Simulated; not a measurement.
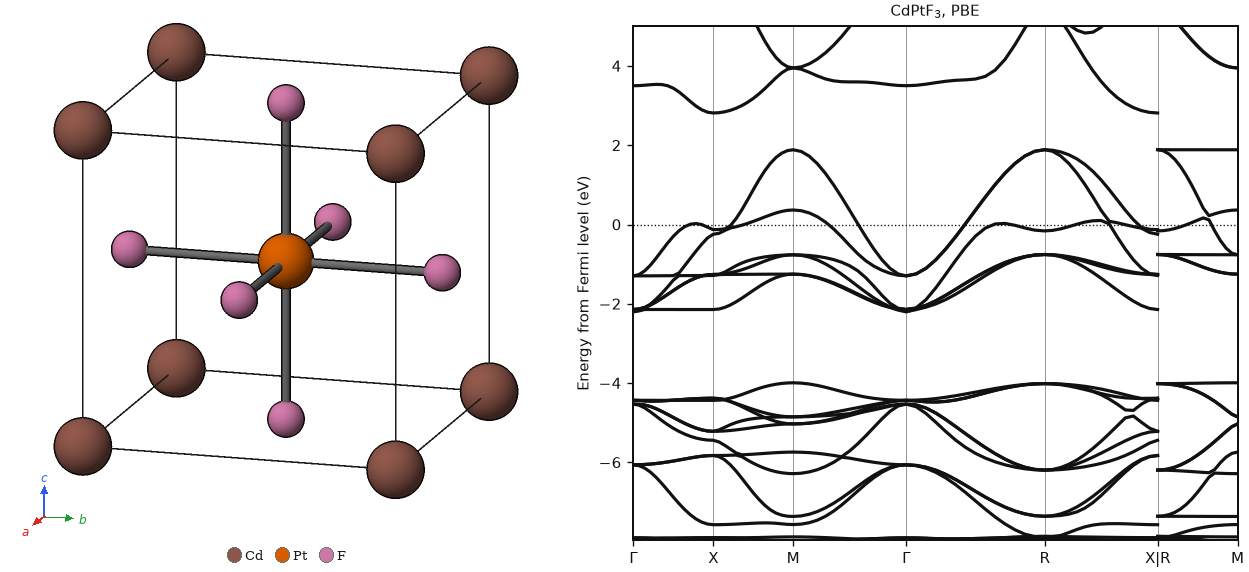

Band structure, beside the structure. Energies are counted from the Fermi level.

System: CdPtF3, space group Pm-3m (No. 221), 5 atoms in the cell.

Method: DFT PBE, scalar-relativistic, plane waves, PAW, no spin polarisation, 10×10×10 k mesh, 420 eV cutoff.

Is there a gap at the Fermi level?

Answer. A metal: 3 bands cross the Fermi level along this path.

Which levels at Γ lie nearest to the Fermi level?

Answer. At Γ the nearest levels lie 1.30 eV below and 3.50 eV above the Fermi level.

The structure is an invented one, so it need not be a known or stable phase. The electron count is odd and the run has no spin polarisation, so a magnetic state may lie lower. Spin-orbit coupling is left out, which matters for Pt.

Time and hardware: the PBE single point behind this (5 atoms in its input) took 36 s of wall time on one thread of Intel Xeon 6975P-C (Granite Rapids), with a peak memory of 0.53 GiB. The host was shared, so the time is rough. The program was a development build.
